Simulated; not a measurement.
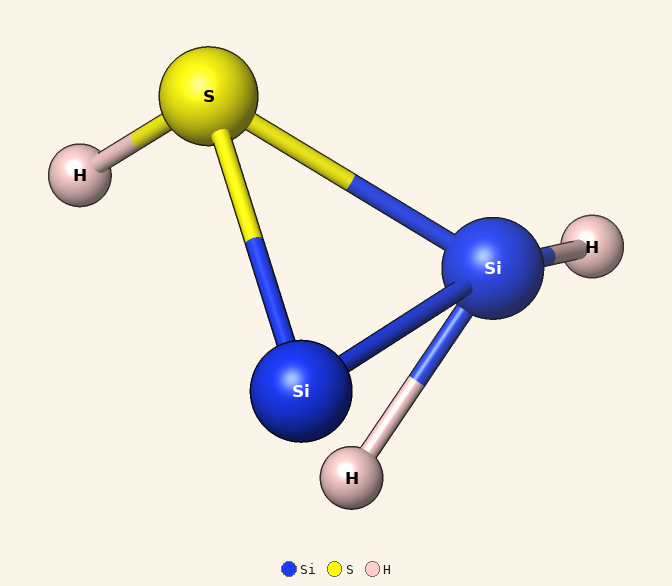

Every bond is drawn as one stick, whatever its order.

Charge +1, singlet. The geometry was computed by an optimisation with PBE0-D4/def2-TZVP. No frequency run is at hand to confirm it as a minimum.

Description:

It has 6 atoms: 3 hydrogen, 1 sulfur and 2 silicon (H3SSi2(+)). This geometry has C1 symmetry. Coordination, clear cases only: 1 Si see-saw; 1 S trigonal pyramidal.

Time and hardware: the PBE0-D4/def2-TZVP run behind this (6 atoms in its input) took 47 s of wall time on 2 threads of Arm Neoverse V1. The host was shared with other jobs. The program was a development build.
